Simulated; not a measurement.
```sh
dft run in.yaml --threads 2 --pin off --events-out ev --progress --plain --max-ram 4352MiB
```

```yaml
crystal:
  periodic: [false, false, false]
  atoms:
    - {symbol: C, position_ang: [-0.240978, 2.807752, -1.364064]}
    - {symbol: Si, position_ang: [-0.044853, 1.400660, -0.598325]}
    - {symbol: Al, position_ang: [0.564918, -0.521453, 0.818992]}
    - {symbol: C, position_ang: [-0.310732, -2.082668, 0.479229]}
    - {symbol: H, position_ang: [-0.449686, 3.691973, -1.938396]}
    - {symbol: H, position_ang: [1.690206, -0.102056, 1.878429]}
    - {symbol: H, position_ang: [-1.064116, -2.182196, -0.301220]}
    - {symbol: H, position_ang: [-0.144757, -3.012014, 1.025354]}
basis:
  gaussian: {orbitals: "def2-TZVPPD.json"}
total_charge: -1
hamiltonian: {xc: pbe, dispersion: d4}
```

Work out the structure from the coordinates.

Formula C₂H₄AlSi⁻. This geometry has Cs symmetry. All atoms lie on one plane. Coordination, clear cases only: 1 C linear; 1 Al trigonal planar; 1 C trigonal planar.

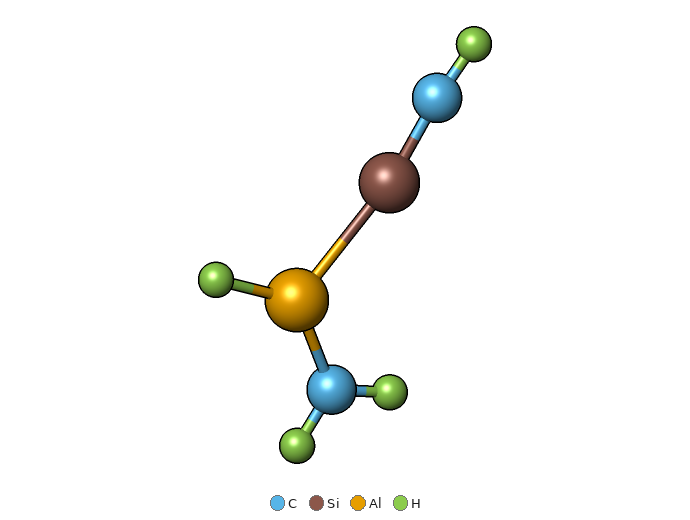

Cost: the PBE-D4/def2-TZVPPD run behind this (8 atoms in its input) took 3.4 s of wall time on 2 threads of Arm Neoverse V1. The host was shared with other jobs. The program was a development build.
